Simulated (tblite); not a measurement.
Nudged elastic band of C$_{4}$H$_{11}$PSSi

C$_{4}$H$_{11}$PSSi, computed with GFN2-xTB climbing-image nudged elastic band, gas phase (tblite 0.8.0).

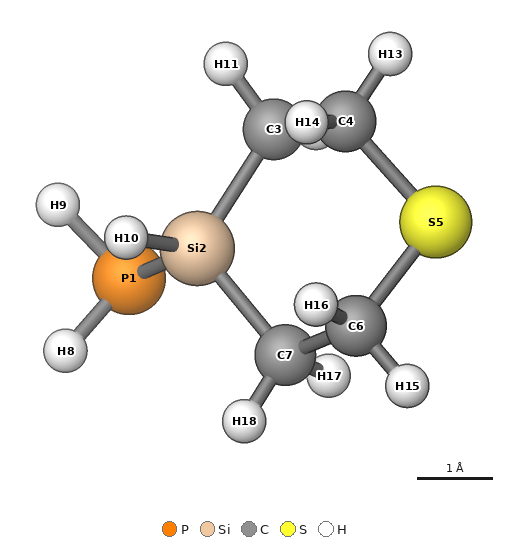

*The input geometry (ball-and-stick view, seen at a tilt; atoms are numbered from 1 in the order of the input).*

Bond lengths as drawn: C–C 1.52 Å, C–H 1.09 Å, C–S 1.82 Å, C–Si 1.91 Å, H–P 1.38 Å, H–Si 1.48 Å and P–Si 2.24 Å.

**The input**
```
{"job": {"xc": "GFN2-xTB", "basis": "xTB", "kind": "neb"}, "charge": 0, "multiplicity": 1}
P      2.114385    -1.906146    -1.041690
Si     0.828365    -0.533788     0.180025
C     -0.949124    -1.225443     0.202164
C     -1.940145    -0.162682     0.640560
S     -1.985992     1.258336    -0.495475
C     -0.367198     2.011603    -0.143555
C      0.787958     1.176111    -0.664461
H      3.299717    -1.330733    -0.628143
H      2.176669    -2.882305    -0.066811
H      1.259340    -0.338607     1.582544
H     -1.030377    -2.081754     0.874836
H     -1.226552    -1.576970    -0.793723
H     -2.961357    -0.545445     0.643778
H     -1.704317     0.219989     1.634336
H     -0.406532     2.987124    -0.629586
H     -0.301986     2.158071     0.935287
H      0.678823     1.058377    -1.744528
H      1.719564     1.720578    -0.497216
```

The first line tells a small driver script what to run in tblite; the rest is the geometry in Å.

Run as:
```bash
OMP_NUM_THREADS=1 python <driver script> task.json out
```

**Output**
```
image   E - E0 / eV
  0       0.0000
  1       0.0653
  2       1.1126
  3       0.1088
  4       0.0664
  5       0.0470
  6       0.0398
```

**Results in brief**

- outcome: converged
- forward barrier: 1.113 eV
- hardware: 1 CPU thread, shared host
- wall time: 3.2 s
- peak memory: 0.19 GiB

Hardware used: one thread of Arm Neoverse V2. The machine was shared with other jobs.
